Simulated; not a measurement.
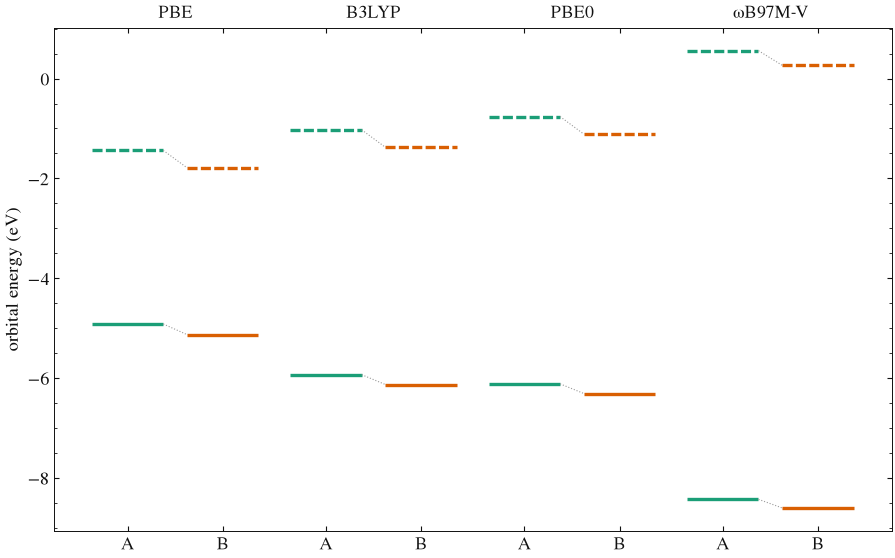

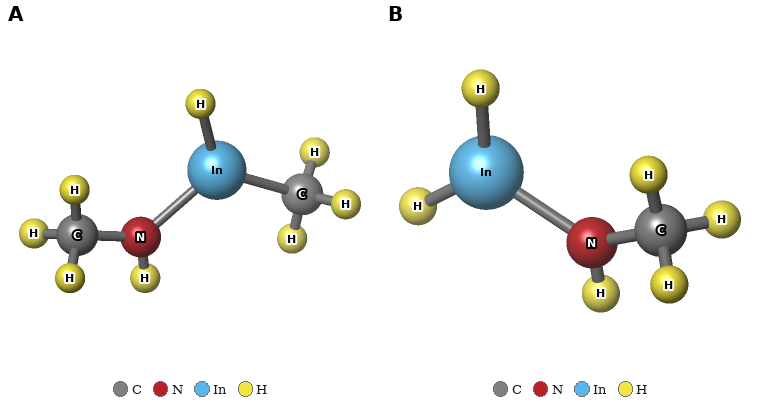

One change: A, C₂H₈InN (SMILES C[NH][InH][CH3]), becomes B, CH₆InN (SMILES C[NH][InH2]). CH₃ on In is replaced by H. HOMO (solid) and LUMO (dashed) computed in def2-TZVPP at PBE0-D4/def2-TZVP geometries, both minima by their frequencies, gas phase. Empty levels above zero depend strongly on the basis.

Question: What does the change do to HOMO and LUMO?

Answer: PBE: the HOMO falls by 0.21 eV, the LUMO falls by 0.35 eV, and the separation goes from 3.48 to 3.34 eV. B3LYP: the HOMO falls by 0.20 eV, the LUMO falls by 0.35 eV, and the separation goes from 4.91 to 4.75 eV. PBE0: the HOMO falls by 0.19 eV, the LUMO falls by 0.35 eV, and the separation goes from 5.36 to 5.20 eV. ωB97M-V: the HOMO falls by 0.17 eV, the LUMO falls by 0.29 eV, and the separation goes from 8.99 to 8.87 eV.

Question: Do the functionals agree on the effect?

Answer: They agree on the direction for both levels; the HOMO shift lies between −0.21 and −0.17 eV and the LUMO shift between −0.35 and −0.29 eV, while the separations themselves differ by up to 5.5 eV between functionals.

Caveats: core potentials past krypton; spin-orbit coupling is left out, and with In it can shift these values; one conformer of each flexible molecule.
